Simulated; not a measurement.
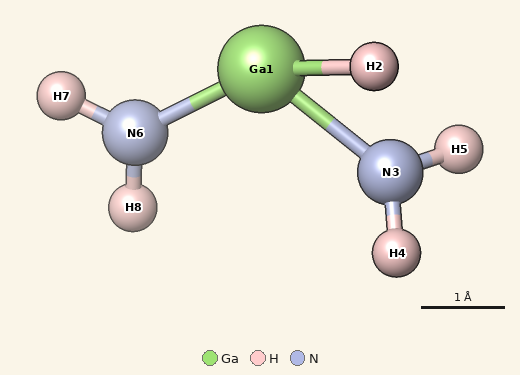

Figure 1. The input geometry (ball-and-stick view, seen at a tilt; atoms are numbered from 1 in the order of the input). Sticks mark near contacts. Bond lengths as drawn: Ga–H 1.65 Å, Ga–N 1.82 to 2.00 Å and H–N 1.00 to 1.01 Å.

# Molecular dynamics, with input and output: GaN2H5 (part 1 of 5)

System: GaN2H5.
Method: RHF/def2-SVP.

It belongs to a series of runs on one base structure; here: dynamics from the highest image of the converged band. Figures and captions count atoms from 1; the log counts them from 0 in places.

**Input file**
```yaml
crystal:
  periodic: [false, false, false]
  atoms:
    - { symbol: Ga, position_ang: [-0.23309, 0.079195, 0.5967] }
    - { symbol: H, position_ang: [1.103157, -0.35405, 1.464806] }
    - { symbol: "N", position_ang: [1.710778, 0.051821, 0.117018] }
    - { symbol: H, position_ang: [2.2332, -0.452762, -0.587844] }
    - { symbol: H, position_ang: [2.259887, 0.8335, 0.439484] }
    - { symbol: "N", position_ang: [-1.354635, -0.054598, -0.828568] }
    - { symbol: H, position_ang: [-2.349574, -0.147708, -0.772058] }
    - { symbol: H, position_ang: [-1.050924, 0.044604, -1.779038] }
basis:
  gaussian: { orbitals: def2-SVP }
hamiltonian:
  xc: hf
md:
  timestep: 0.5
  n_steps: 200
  ensemble: nve
  temperature: 100.0
  initial_velocities: maxwell_boltzmann
  seed: 3108
```

Run as:
```bash
dft run input.yaml --threads 1 --pin off --max-ram 2048MiB --backend cpu --events-out ev --progress --plain --runs-dir out
```

**Output**
```
Engine: dft, x86_64-unknown-linux-gnu
Functional definition: HF
  exchange = exact_x
  correlation = 0
931 factors; integrals over basis functions are off by at most 4.1e-4 eV
mean field evaluation 1: about -55360.6854 eV, gradient 4.3e1 eV
mean field evaluation 2: about -55360.7323 eV, gradient 4.3e1 eV
mean field evaluation 4: about -55365.0169 eV, gradient 3.2e0 eV
mean field evaluation 8: about -55365.0705 eV, gradient 3.5e-1 eV
mean field -55365.07159253 eV, -2034.6288532319 hartree, gradient 1.8e-5 eV, S^2 0.000000; 0 other end points of the search recorded, 0 dependent functions left out
the calculation of the forces begins
reference -55365.07159253 eV, -2034.6288532319 hartree; 25, 25 occupied and 60, 60 virtual orbitals, 931 factors
md step     0: t =     0.00 fs  T =   100.0 K  F+E_penalty+E_count = -55365.07159253 eV  E_kin = 0.077556 eV  conserved = -55364.99403653 eV  (36 SCF iters)
these checks for a lower state are left out or cut short: starts, cluster_reference, orbital_swaps, neighbouring_geometries, increment
931 factors; integrals over basis functions are off by at most 4.3e-4 eV
mean field evaluation 16: about -55365.0682 eV, gradient 1.3e-3 eV
mean field -55365.06820082 eV, -2034.6287285890 hartree, gradient 2.4e-5 eV, S^2 0.000000; 0 other end points of the search recorded, 0 dependent functions left out
the calculation of the forces begins
reference -55365.06820082 eV, -2034.6287285890 hartree; 25, 25 occupied and 60, 60 virtual orbitals, 931 factors
md step     1: t =     0.50 fs  T =    95.7 K  F+E_penalty+E_count = -55365.06820082 eV  E_kin = 0.074259 eV  conserved = -55364.99394176 eV  (29 SCF iters)
[... from here on the SCF iterations and repeated set-up lines of each step are left out, up to the last step ...]
md step     2: t =     1.00 fs  T =    84.8 K  F+E_penalty+E_count = -55365.05946463 eV  E_kin = 0.065751 eV  conserved = -55364.99371353 eV  (29 SCF iters)
md step     3: t =     1.50 fs  T =    71.5 K  F+E_penalty+E_count = -55365.04892466 eV  E_kin = 0.055465 eV  conserved = -55364.99345918 eV  (29 SCF iters)
md step     4: t =     2.00 fs  T =    60.9 K  F+E_penalty+E_count = -55365.04054776 eV  E_kin = 0.047260 eV  conserved = -55364.99328822 eV  (29 SCF iters)
md step     5: t =     2.50 fs  T =    56.4 K  F+E_penalty+E_count = -55365.03701047 eV  E_kin = 0.043743 eV  conserved = -55364.99326733 eV  (28 SCF iters)
md step     6: t =     3.00 fs  T =    58.3 K  F+E_penalty+E_count = -55365.03864810 eV  E_kin = 0.045252 eV  conserved = -55364.99339593 eV  (30 SCF iters)
md step     7: t =     3.50 fs  T =    64.3 K  F+E_penalty+E_count = -55365.04345932 eV  E_kin = 0.049850 eV  conserved = -55364.99360903 eV  (30 SCF iters)
md step     8: t =     4.00 fs  T =    70.0 K  F+E_penalty+E_count = -55365.04812818 eV  E_kin = 0.054325 eV  conserved = -55364.99380347 eV  (30 SCF iters)
md step     9: t =     4.50 fs  T =    71.9 K  F+E_penalty+E_count = -55365.04964544 eV  E_kin = 0.055767 eV  conserved = -55364.99387886 eV  (29 SCF iters)
md step    10: t =     5.00 fs  T =    68.5 K  F+E_penalty+E_count = -55365.04687233 eV  E_kin = 0.053090 eV  conserved = -55364.99378280 eV  (30 SCF iters)
md step    11: t =     5.50 fs  T =    61.6 K  F+E_penalty+E_count = -55365.04133732 eV  E_kin = 0.047794 eV  conserved = -55364.99354329 eV  (29 SCF iters)
md step    12: t =     6.00 fs  T =    56.1 K  F+E_penalty+E_count = -55365.03677199 eV  E_kin = 0.043504 eV  conserved = -55364.99326785 eV  (29 SCF iters)
md step    13: t =     6.50 fs  T =    57.2 K  F+E_penalty+E_count = -55365.03743789 eV  E_kin = 0.044345 eV  conserved = -55364.99309312 eV  (29 SCF iters)
md step    14: t =     7.00 fs  T =    68.2 K  F+E_penalty+E_count = -55365.04603601 eV  E_kin = 0.052931 eV  conserved = -55364.99310457 eV  (29 SCF iters)
md step    15: t =     7.50 fs  T =    89.1 K  F+E_penalty+E_count = -55365.06241492 eV  E_kin = 0.069136 eV  conserved = -55364.99327930 eV  (29 SCF iters)
md step    16: t =     8.00 fs  T =   116.6 K  F+E_penalty+E_count = -55365.08392582 eV  E_kin = 0.090428 eV  conserved = -55364.99349741 eV  (30 SCF iters)
md step    17: t =     8.50 fs  T =   146.5 K  F+E_penalty+E_count = -55365.10725288 eV  E_kin = 0.113639 eV  conserved = -55364.99361408 eV  (29 SCF iters)
md step    18: t =     9.00 fs  T =   176.8 K  F+E_penalty+E_count = -55365.13064727 eV  E_kin = 0.137110 eV  conserved = -55364.99353737 eV  (35 SCF iters)
md step    19: t =     9.50 fs  T =   209.0 K  F+E_penalty+E_count = -55365.15537168 eV  E_kin = 0.162104 eV  conserved = -55364.99326769 eV  (35 SCF iters)
md step    20: t =    10.00 fs  T =   248.7 K  F+E_penalty+E_count = -55365.18573566 eV  E_kin = 0.192850 eV  conserved = -55364.99288598 eV  (34 SCF iters)
md step    21: t =    10.50 fs  T =   303.5 K  F+E_penalty+E_count = -55365.22786450 eV  E_kin = 0.235350 eV  conserved = -55364.99251400 eV  (34 SCF iters)
md step    22: t =    11.00 fs  T =   381.1 K  F+E_penalty+E_count = -55365.28783207 eV  E_kin = 0.295570 eV  conserved = -55364.99226183 eV  (33 SCF iters)
md step    23: t =    11.50 fs  T =   487.1 K  F+E_penalty+E_count = -55365.36994784 eV  E_kin = 0.377753 eV  conserved = -55364.99219507 eV  (38 SCF iters)
md step    24: t =    12.00 fs  T =   623.4 K  F+E_penalty+E_count = -55365.47578414 eV  E_kin = 0.483472 eV  conserved = -55364.99231177 eV  (34 SCF iters)
md step    25: t =    12.50 fs  T =   788.7 K  F+E_penalty+E_count = -55365.60422369 eV  E_kin = 0.611669 eV  conserved = -55364.99255482 eV  (34 SCF iters)
md step    26: t =    13.00 fs  T =   979.3 K  F+E_penalty+E_count = -55365.75237496 eV  E_kin = 0.759537 eV  conserved = -55364.99283843 eV  (33 SCF iters)
md step    27: t =    13.50 fs  T =  1191.2 K  F+E_penalty+E_count = -55365.91691114 eV  E_kin = 0.923824 eV  conserved = -55364.99308676 eV  (33 SCF iters)
md step    28: t =    14.00 fs  T =  1420.8 K  F+E_penalty+E_count = -55366.09520173 eV  E_kin = 1.101926 eV  conserved = -55364.99327553 eV  (33 SCF iters)
md step    29: t =    14.50 fs  T =  1666.1 K  F+E_penalty+E_count = -55366.28560371 eV  E_kin = 1.292148 eV  conserved = -55364.99345580 eV  (33 SCF iters)
md step    30: t =    15.00 fs  T =  1924.9 K  F+E_penalty+E_count = -55366.48658679 eV  E_kin = 1.492851 eV  conserved = -55364.99373541 eV  (33 SCF iters)
md step    31: t =    15.50 fs  T =  2193.0 K  F+E_penalty+E_count = -55366.69503100 eV  E_kin = 1.700820 eV  conserved = -55364.99421145 eV  (33 SCF iters)
md step    32: t =    16.00 fs  T =  2462.6 K  F+E_penalty+E_count = -55366.90474607 eV  E_kin = 1.909856 eV  conserved = -55364.99488975 eV  (33 SCF iters)
md step    33: t =    16.50 fs  T =  2721.6 K  F+E_penalty+E_count = -55367.10639893 eV  E_kin = 2.110742 eV  conserved = -55364.99565740 eV  (33 SCF iters)
md step    34: t =    17.00 fs  T =  2956.5 K  F+E_penalty+E_count = -55367.28925290 eV  E_kin = 2.292925 eV  conserved = -55364.99632792 eV  (33 SCF iters)
md step    35: t =    17.50 fs  T =  3155.4 K  F+E_penalty+E_count = -55367.44397923 eV  E_kin = 2.447239 eV  conserved = -55364.99674017 eV  (33 SCF iters)
md step    36: t =    18.00 fs  T =  3311.5 K  F+E_penalty+E_count = -55367.56511634 eV  E_kin = 2.568287 eV  conserved = -55364.99682890 eV  (33 SCF iters)
md step    37: t =    18.50 fs  T =  3423.9 K  F+E_penalty+E_count = -55367.65206183 eV  E_kin = 2.655419 eV  conserved = -55364.99664287 eV  (33 SCF iters)
md step    38: t =    19.00 fs  T =  3496.8 K  F+E_penalty+E_count = -55367.70830990 eV  E_kin = 2.712000 eV  conserved = -55364.99630995 eV  (33 SCF iters)
md step    39: t =    19.50 fs  T =  3537.4 K  F+E_penalty+E_count = -55367.73946395 eV  E_kin = 2.743488 eV  conserved = -55364.99597598 eV  (32 SCF iters)
md step    40: t =    20.00 fs  T =  3552.6 K  F+E_penalty+E_count = -55367.75097253 eV  E_kin = 2.755227 eV  conserved = -55364.99574574 eV  (33 SCF iters)
md step    41: t =    20.50 fs  T =  3546.9 K  F+E_penalty+E_count = -55367.74650386 eV  E_kin = 2.750857 eV  conserved = -55364.99564717 eV  (34 SCF iters)
md step    42: t =    21.00 fs  T =  3522.4 K  F+E_penalty+E_count = -55367.72750701 eV  E_kin = 2.731871 eV  conserved = -55364.99563644 eV  (35 SCF iters)
md step    43: t =    21.50 fs  T =  3479.2 K  F+E_penalty+E_count = -55367.69395822 eV  E_kin = 2.698336 eV  conserved = -55364.99562176 eV  (34 SCF iters)
md step    44: t =    22.00 fs  T =  3417.3 K  F+E_penalty+E_count = -55367.64586184 eV  E_kin = 2.650359 eV  conserved = -55364.99550258 eV  (34 SCF iters)
md step    45: t =    22.50 fs  T =  3339.0 K  F+E_penalty+E_count = -55367.58481374 eV  E_kin = 2.589586 eV  conserved = -55364.99522751 eV  (34 SCF iters)
md step    46: t =    23.00 fs  T =  3249.3 K  F+E_penalty+E_count = -55367.51482835 eV  E_kin = 2.520005 eV  conserved = -55364.99482316 eV  (34 SCF iters)
md step    47: t =    23.50 fs  T =  3155.8 K  F+E_penalty+E_count = -55367.44189705 eV  E_kin = 2.447495 eV  conserved = -55364.99440195 eV  (35 SCF iters)
md step    48: t =    24.00 fs  T =  3066.4 K  F+E_penalty+E_count = -55367.37225160 eV  E_kin = 2.378140 eV  conserved = -55364.99411171 eV  (34 SCF iters)
md step    49: t =    24.50 fs  T =  2986.3 K  F+E_penalty+E_count = -55367.31011822 eV  E_kin = 2.316067 eV  conserved = -55364.99405075 eV  (34 SCF iters)
md step    50: t =    25.00 fs  T =  2916.6 K  F+E_penalty+E_count = -55367.25623917 eV  E_kin = 2.262036 eV  conserved = -55364.99420336 eV  (33 SCF iters)
md step    51: t =    25.50 fs  T =  2854.3 K  F+E_penalty+E_count = -55367.20811809 eV  E_kin = 2.213671 eV  conserved = -55364.99444733 eV  (34 SCF iters)
md step    52: t =    26.00 fs  T =  2794.4 K  F+E_penalty+E_count = -55367.16187713 eV  E_kin = 2.167249 eV  conserved = -55364.99462840 eV  (33 SCF iters)
md step    53: t =    26.50 fs  T =  2733.5 K  F+E_penalty+E_count = -55367.11461589 eV  E_kin = 2.119971 eV  conserved = -55364.99464529 eV  (33 SCF iters)
md step    54: t =    27.00 fs  T =  2671.0 K  F+E_penalty+E_count = -55367.06597900 eV  E_kin = 2.071484 eV  conserved = -55364.99449545 eV  (33 SCF iters)
md step    55: t =    27.50 fs  T =  2609.7 K  F+E_penalty+E_count = -55367.01822448 eV  E_kin = 2.023961 eV  conserved = -55364.99426349 eV  (33 SCF iters)
md step    56: t =    28.00 fs  T =  2554.1 K  F+E_penalty+E_count = -55366.97493219 eV  E_kin = 1.980859 eV  conserved = -55364.99407333 eV  (35 SCF iters)
md step    57: t =    28.50 fs  T =  2508.0 K  F+E_penalty+E_count = -55366.93909401 eV  E_kin = 1.945067 eV  conserved = -55364.99402750 eV  (35 SCF iters)
md step    58: t =    29.00 fs  T =  2472.2 K  F+E_penalty+E_count = -55366.91151887 eV  E_kin = 1.917356 eV  conserved = -55364.99416263 eV  (34 SCF iters)
md step    59: t =    29.50 fs  T =  2444.4 K  F+E_penalty+E_count = -55366.89025299 eV  E_kin = 1.895816 eV  conserved = -55364.99443669 eV  (34 SCF iters)
md step    60: t =    30.00 fs  T =  2419.5 K  F+E_penalty+E_count = -55366.87122017 eV  E_kin = 1.876469 eV  conserved = -55364.99475126 eV  (34 SCF iters)
md step    61: t =    30.50 fs  T =  2391.5 K  F+E_penalty+E_count = -55366.84975159 eV  E_kin = 1.854759 eV  conserved = -55364.99499268 eV  (34 SCF iters)
md step    62: t =    31.00 fs  T =  2356.0 K  F+E_penalty+E_count = -55366.82233697 eV  E_kin = 1.827254 eV  conserved = -55364.99508303 eV  (34 SCF iters)
md step    63: t =    31.50 fs  T =  2311.6 K  F+E_penalty+E_count = -55366.78782277 eV  E_kin = 1.792805 eV  conserved = -55364.99501799 eV  (34 SCF iters)
md step    64: t =    32.00 fs  T =  2259.8 K  F+E_penalty+E_count = -55366.74746195 eV  E_kin = 1.752583 eV  conserved = -55364.99487862 eV  (35 SCF iters)
md step    65: t =    32.50 fs  T =  2203.4 K  F+E_penalty+E_count = -55366.70366665 eV  E_kin = 1.708871 eV  conserved = -55364.99479567 eV  (34 SCF iters)
md step    66: t =    33.00 fs  T =  2144.4 K  F+E_penalty+E_count = -55366.65801176 eV  E_kin = 1.663132 eV  conserved = -55364.99487956 eV  (35 SCF iters)
md step    67: t =    33.50 fs  T =  2081.6 K  F+E_penalty+E_count = -55366.60958514 eV  E_kin = 1.614437 eV  conserved = -55364.99514817 eV  (33 SCF iters)
md step    68: t =    34.00 fs  T =  2010.5 K  F+E_penalty+E_count = -55366.55475078 eV  E_kin = 1.559244 eV  conserved = -55364.99550637 eV  (33 SCF iters)
md step    69: t =    34.50 fs  T =  1924.9 K  F+E_penalty+E_count = -55366.48862863 eV  E_kin = 1.492839 eV  conserved = -55364.99578980 eV  (33 SCF iters)
md step    70: t =    35.00 fs  T =  1820.4 K  F+E_penalty+E_count = -55366.40763591 eV  E_kin = 1.411799 eV  conserved = -55364.99583688 eV  (33 SCF iters)
md step    71: t =    35.50 fs  T =  1697.4 K  F+E_penalty+E_count = -55366.31198038 eV  E_kin = 1.316432 eV  conserved = -55364.99554875 eV  (34 SCF iters)
md step    72: t =    36.00 fs  T =  1563.1 K  F+E_penalty+E_count = -55366.20719278 eV  E_kin = 1.212288 eV  conserved = -55364.99490443 eV  (33 SCF iters)
md step    73: t =    36.50 fs  T =  1431.7 K  F+E_penalty+E_count = -55366.10434314 eV  E_kin = 1.110379 eV  conserved = -55364.99396426 eV  (34 SCF iters)
md step    74: t =    37.00 fs  T =  1322.9 K  F+E_penalty+E_count = -55366.01888902 eV  E_kin = 1.026006 eV  conserved = -55364.99288292 eV  (34 SCF iters)
md step    75: t =    37.50 fs  T =  1258.6 K  F+E_penalty+E_count = -55365.96806054 eV  E_kin = 0.976140 eV  conserved = -55364.99192042 eV  (34 SCF iters)
md step    76: t =    38.00 fs  T =  1257.6 K  F+E_penalty+E_count = -55365.96672844 eV  E_kin = 0.975317 eV  conserved = -55364.99141157 eV  (34 SCF iters)
md step    77: t =    38.50 fs  T =  1329.0 K  F+E_penalty+E_count = -55366.02239036 eV  E_kin = 1.030755 eV  conserved = -55364.99163569 eV  (34 SCF iters)
md step    78: t =    39.00 fs  T =  1468.1 K  F+E_penalty+E_count = -55366.13123922 eV  E_kin = 1.138602 eV  conserved = -55364.99263743 eV  (34 SCF iters)
md step    79: t =    39.50 fs  T =  1655.2 K  F+E_penalty+E_count = -55366.27781826 eV  E_kin = 1.283693 eV  conserved = -55364.99412553 eV  (34 SCF iters)
md step    80: t =    40.00 fs  T =  1861.5 K  F+E_penalty+E_count = -55366.43930956 eV  E_kin = 1.443685 eV  conserved = -55364.99562452 eV  (34 SCF iters)
md step    81: t =    40.50 fs  T =  2057.5 K  F+E_penalty+E_count = -55366.59246876 eV  E_kin = 1.595740 eV  conserved = -55364.99672891 eV  (35 SCF iters)
md step    82: t =    41.00 fs  T =  2220.8 K  F+E_penalty+E_count = -55366.71963446 eV  E_kin = 1.722363 eV  conserved = -55364.99727112 eV  (34 SCF iters)
md step    83: t =    41.50 fs  T =  2338.9 K  F+E_penalty+E_count = -55366.81128423 eV  E_kin = 1.813954 eV  conserved = -55364.99732996 eV  (35 SCF iters)
md step    84: t =    42.00 fs  T =  2408.5 K  F+E_penalty+E_count = -55366.86504380 eV  E_kin = 1.867946 eV  conserved = -55364.99709780 eV  (35 SCF iters)
md step    85: t =    42.50 fs  T =  2432.1 K  F+E_penalty+E_count = -55366.88298295 eV  E_kin = 1.886241 eV  conserved = -55364.99674211 eV  (34 SCF iters)
md step    86: t =    43.00 fs  T =  2414.9 K  F+E_penalty+E_count = -55366.86924299 eV  E_kin = 1.872898 eV  conserved = -55364.99634458 eV  (35 SCF iters)
md step    87: t =    43.50 fs  T =  2363.6 K  F+E_penalty+E_count = -55366.82898999 eV  E_kin = 1.833098 eV  conserved = -55364.99589177 eV  (39 SCF iters)
md step    88: t =    44.00 fs  T =  2286.3 K  F+E_penalty+E_count = -55366.76851545 eV  E_kin = 1.773147 eV  conserved = -55364.99536888 eV  (35 SCF iters)
md step    89: t =    44.50 fs  T =  2192.7 K  F+E_penalty+E_count = -55366.69540288 eV  E_kin = 1.700597 eV  conserved = -55364.99480577 eV  (35 SCF iters)
md step    90: t =    45.00 fs  T =  2093.6 K  F+E_penalty+E_count = -55366.61802223 eV  E_kin = 1.623743 eV  conserved = -55364.99427912 eV  (35 SCF iters)
md step    91: t =    45.50 fs  T =  1999.1 K  F+E_penalty+E_count = -55366.54431810 eV  E_kin = 1.550446 eV  conserved = -55364.99387200 eV  (34 SCF iters)
md step    92: t =    46.00 fs  T =  1917.2 K  F+E_penalty+E_count = -55366.48049938 eV  E_kin = 1.486872 eV  conserved = -55364.99362757 eV  (34 SCF iters)
md step    93: t =    46.50 fs  T =  1852.6 K  F+E_penalty+E_count = -55366.43031406 eV  E_kin = 1.436779 eV  conserved = -55364.99353488 eV  (35 SCF iters)
md step    94: t =    47.00 fs  T =  1807.2 K  F+E_penalty+E_count = -55366.39516182 eV  E_kin = 1.401619 eV  conserved = -55364.99354258 eV  (34 SCF iters)
md step    95: t =    47.50 fs  T =  1781.0 K  F+E_penalty+E_count = -55366.37484890 eV  E_kin = 1.381263 eV  conserved = -55364.99358562 eV  (34 SCF iters)
md step    96: t =    48.00 fs  T =  1772.9 K  F+E_penalty+E_count = -55366.36859614 eV  E_kin = 1.374992 eV  conserved = -55364.99360396 eV  (34 SCF iters)
md step    97: t =    48.50 fs  T =  1782.5 K  F+E_penalty+E_count = -55366.37597489 eV  E_kin = 1.382416 eV  conserved = -55364.99355856 eV  (35 SCF iters)
md step    98: t =    49.00 fs  T =  1810.4 K  F+E_penalty+E_count = -55366.39751232 eV  E_kin = 1.404066 eV  conserved = -55364.99344598 eV  (34 SCF iters)
md step    99: t =    49.50 fs  T =  1858.6 K  F+E_penalty+E_count = -55366.43473501 eV  E_kin = 1.441423 eV  conserved = -55364.99331161 eV  (34 SCF iters)
md step   100: t =    50.00 fs  T =  1929.3 K  F+E_penalty+E_count = -55366.48949002 eV  E_kin = 1.496257 eV  conserved = -55364.99323336 eV  (35 SCF iters)
md step   101: t =    50.50 fs  T =  2023.6 K  F+E_penalty+E_count = -55366.56272843 eV  E_kin = 1.569428 eV  conserved = -55364.99330037 eV  (35 SCF iters)
md step   102: t =    51.00 fs  T =  2140.0 K  F+E_penalty+E_count = -55366.65326682 eV  E_kin = 1.659721 eV  conserved = -55364.99354560 eV  (33 SCF iters)
md step   103: t =    51.50 fs  T =  2273.7 K  F+E_penalty+E_count = -55366.75734909 eV  E_kin = 1.763418 eV  conserved = -55364.99393061 eV  (33 SCF iters)
md step   104: t =    52.00 fs  T =  2417.6 K  F+E_penalty+E_count = -55366.86935077 eV  E_kin = 1.875003 eV  conserved = -55364.99434784 eV  (34 SCF iters)
md step   105: t =    52.50 fs  T =  2564.1 K  F+E_penalty+E_count = -55366.98332639 eV  E_kin = 1.988616 eV  conserved = -55364.99471066 eV  (34 SCF iters)
md step   106: t =    53.00 fs  T =  2706.9 K  F+E_penalty+E_count = -55367.09432709 eV  E_kin = 2.099327 eV  conserved = -55364.99499985 eV  (34 SCF iters)
md step   107: t =    53.50 fs  T =  2841.1 K  F+E_penalty+E_count = -55367.19867209 eV  E_kin = 2.203408 eV  conserved = -55364.99526443 eV  (33 SCF iters)
md step   108: t =    54.00 fs  T =  2962.4 K  F+E_penalty+E_count = -55367.29312405 eV  E_kin = 2.297549 eV  conserved = -55364.99557508 eV  (33 SCF iters)
md step   109: t =    54.50 fs  T =  3065.9 K  F+E_penalty+E_count = -55367.37372799 eV  E_kin = 2.377768 eV  conserved = -55364.99596019 eV  (33 SCF iters)
md step   110: t =    55.00 fs  T =  3144.7 K  F+E_penalty+E_count = -55367.43529180 eV  E_kin = 2.438926 eV  conserved = -55364.99636530 eV  (34 SCF iters)
md step   111: t =    55.50 fs  T =  3191.8 K  F+E_penalty+E_count = -55367.47207869 eV  E_kin = 2.475421 eV  conserved = -55364.99665805 eV  (33 SCF iters)
md step   112: t =    56.00 fs  T =  3201.5 K  F+E_penalty+E_count = -55367.47965825 eV  E_kin = 2.482989 eV  conserved = -55364.99666888 eV  (33 SCF iters)
md step   113: t =    56.50 fs  T =  3173.3 K  F+E_penalty+E_count = -55367.45734812 eV  E_kin = 2.461098 eV  conserved = -55364.99625057 eV  (33 SCF iters)
md step   114: t =    57.00 fs  T =  3113.8 K  F+E_penalty+E_count = -55367.41029507 eV  E_kin = 2.414920 eV  conserved = -55364.99537500 eV  (32 SCF iters)
md step   115: t =    57.50 fs  T =  3037.4 K  F+E_penalty+E_count = -55367.34987128 eV  E_kin = 2.355652 eV  conserved = -55364.99421891 eV  (33 SCF iters)
md step   116: t =    58.00 fs  T =  2963.1 K  F+E_penalty+E_count = -55367.29124298 eV  E_kin = 2.298084 eV  conserved = -55364.99315875 eV  (33 SCF iters)
```

Time and hardware: the run behind this (8 atoms in its input) took 4.3 min on one thread of Intel Xeon Platinum 8488C (Sapphire Rapids), with a peak memory of 0.17 GiB. The host was shared, and the program was a development build.
